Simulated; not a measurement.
# CH6FN2V: ladder of methods at one geometry from a Python script

How do the methods compare on CH6FN2V, in result and in cost? Wanted for CH6FN2V: a ladder of methods at one geometry. SMILES: [CH3][V](=[NH])([NH2])[F].

All numbers are computed with an electronic-structure code, driven from Python. The levels of theory stand in the script.

**1. The structure**

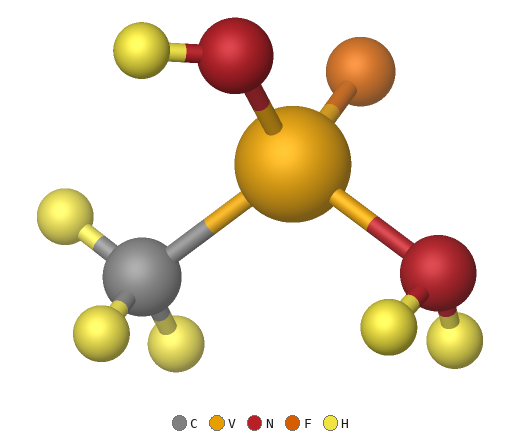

The structure that the script starts from, seen from a chosen angle (carbon grey, vanadium amber, nitrogen red, fluorine orange, hydrogen yellow).

The script holds or builds the structure itself.

**2. Script**

Input file methods_ch6fn2v.py:

```python
from pathlib import Path

import dft as az
from ase import Atoms
import numpy as np


def main() -> None:
    atoms = Atoms(["C", "V", "N", "N", "F", "H", "H", "H", "H", "H", "H"], positions=[
        (-1.3746, 0.519, 0.1004),
        (0.6766, 0.2094, 0.2534),
        (0.9854, -0.786, 1.7525),
        (1.403, -0.7992, -1.4045),
        (1.6077, 1.8878, 0.3574),
        (-1.954, -0.3913, 0.0107),
        (-1.7511, 1.1127, 0.9902),
        (-1.5868, 1.1864, -0.8253),
        (0.2439, -1.0637, 2.4153),
        (1.0525, -0.2394, -2.2076),
        (0.7629, -1.6927, -1.4218),
    ])
    ch6fn2v = az.Crystal.molecule_from_ase(atoms)

    calculation = ch6fn2v.calculation().basis(gaussian="def2-SVP")

    print("functional    E (Ha)        dipole (D)   HOMO (eV)  LUMO (eV)")
    for name in ["b3lyp", "r2scan0", "pbe0", "pbe", "r2scan"]:
        report = calculation.functional(name).forces().orbitals().run(threads=1, runs_dir="runs").report
        lines = Path(report["orbitals_path"]).read_text().splitlines()
        field_of = lambda key: [line.split("=")[1].strip() for line in lines if line.startswith(key)]
        orbitals = [(27.211386 * float(e), s, float(n)) for e, s, n in zip(field_of("Ene="), field_of("Spin="), field_of("Occup="))]
        homo = max(e for e, _, n in orbitals if n > 0.5)
        lumo = min(e for e, _, n in orbitals if n < 0.5)
        dipole = 4.803205 * np.linalg.norm(report["charge_distribution"]["dipole_moment_e_ang"])
        print(f"{name:10s} {report['free_energy_ev'] / 27.211386246:14.6f} {dipole:9.3f} {homo:11.3f} {lumo:10.3f}")


if __name__ == "__main__":
    main()
```

**3. The input behind the calls**

The package turns the script's settings into the engine's input (first run):

```yaml
crystal:
  periodic: [false, false, false]
  atoms:
    - { symbol: C, position_ang: [-1.3746, 0.519, 0.1004] }
    - { symbol: V, position_ang: [0.6766, 0.2094, 0.2534] }
    - { symbol: "N", position_ang: [0.9854, -0.786, 1.7525] }
    - { symbol: "N", position_ang: [1.403, -0.7992, -1.4045] }
    - { symbol: F, position_ang: [1.6077, 1.8878, 0.3574] }
    - { symbol: H, position_ang: [-1.954, -0.3913, 0.0107] }
    - { symbol: H, position_ang: [-1.7511, 1.1127, 0.9902] }
    - { symbol: H, position_ang: [-1.5868, 1.1864, -0.8253] }
    - { symbol: H, position_ang: [0.2439, -1.0637, 2.4153] }
    - { symbol: H, position_ang: [1.0525, -0.2394, -2.2076] }
    - { symbol: H, position_ang: [0.7629, -1.6927, -1.4218] }
basis:
  gaussian:
    orbitals: def2-SVP
hamiltonian:
  xc: b3lyp
output:
  orbitals: {}
  forces: true
```

**4. Launch**

On the command line:

```
$ python methods_ch6fn2v.py
```

The log of the run:

```text
functional    E (Ha)        dipole (D)   HOMO (eV)  LUMO (eV)
b3lyp        -1194.757794     4.736      -7.366     -3.745
r2scan0      -1194.482722     5.123      -7.879     -3.578
pbe0         -1194.235411     4.891      -7.656     -3.559
pbe          -1194.279953     4.283      -6.256     -4.400
r2scan       -1194.611896     4.647      -6.603     -4.490
```

Run time: 52 s. Hardware: 1 thread of Arm Neoverse V1, shared host; peak memory 0.37 GiB.

**5. What changed from run to run**

The engine's inputs for some of the other runs:

Run 3, against run 1:

```diff
@@ -19 +19 @@
-  xc: b3lyp
+  xc: pbe0
```

Run 4, against run 1:

```diff
@@ -19 +19 @@
-  xc: b3lyp
+  xc: pbe
```

Run 5, against run 1:

```diff
@@ -19 +19 @@
-  xc: b3lyp
+  xc: r2scan
```

**6. What each run gave**

From the records of these 5 runs:

```csv
run,functional,energy (eV),SCF cycles,CPU time (s)
1,b3lyp,-32511.0158,15,8.6
2,r2scan0,-32503.5307,15,15
3,pbe0,-32496.8010,15,9
4,pbe,-32498.0131,17,6.4
5,r2scan,-32507.0457,15,12
```

Totals hang on method, basis and potentials, so only like runs compare.

The fields below are those of run 1.

**7. Pictures from the orbitals**

Orbitals, density, ELF and potential are computed afterwards from the orbital file.

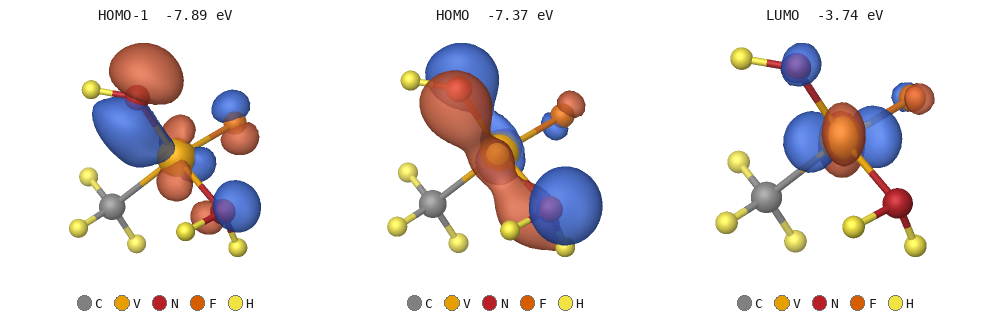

Frontier orbitals at B3LYP/def2-SVP; each surface holds 70 % of the orbital's density, blue and red mark the sign.

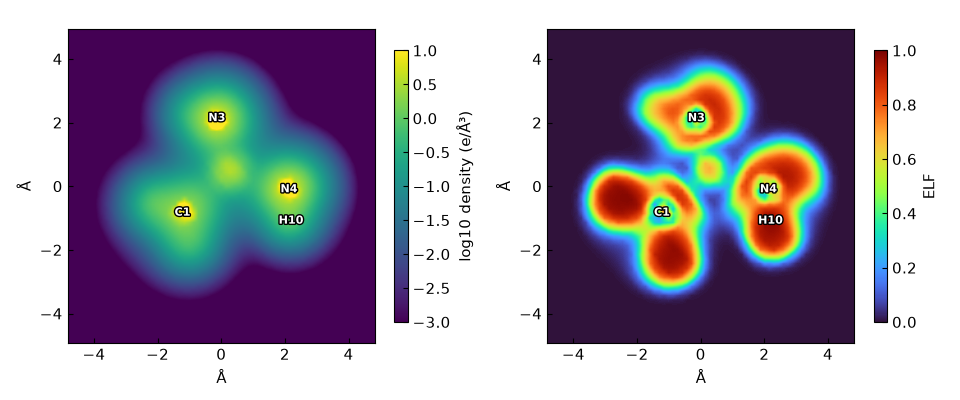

Density (left) and ELF (right) in a plane through or near 4 of the atoms.

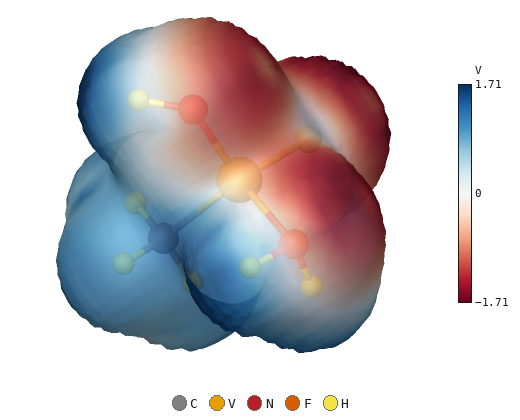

The potential that a unit positive charge feels on the 0.002 e/bohr³ surface, from -1.65 V near F5 to 1.71 V near H9.

**8. Results**

| quantity | value |
| --- | --- |
| runs compared | 5 |
| HOMO-LUMO gap of the mean field (B3LYP/def2-SVP) | 3.62 eV |

**Reading.** All 5 runs converged (15 to 17 cycles). Caveats:
- The geometry is a force-field or estimated start, not a minimum of this method, and the basis set is short of its limit. A lower total doesn't mark the better method: functionals have no common bound, and MP2 and coupled cluster aren't variational.
- b3lyp holds the VWN-RPA fit, as in Gaussian; the form of ORCA and Turbomole is b3lyp5.
- Levels such as HOMO and LUMO are orbital energies: with these approximate functionals they aren't the ionisation energy and electron affinity, and their gap isn't the fundamental gap.
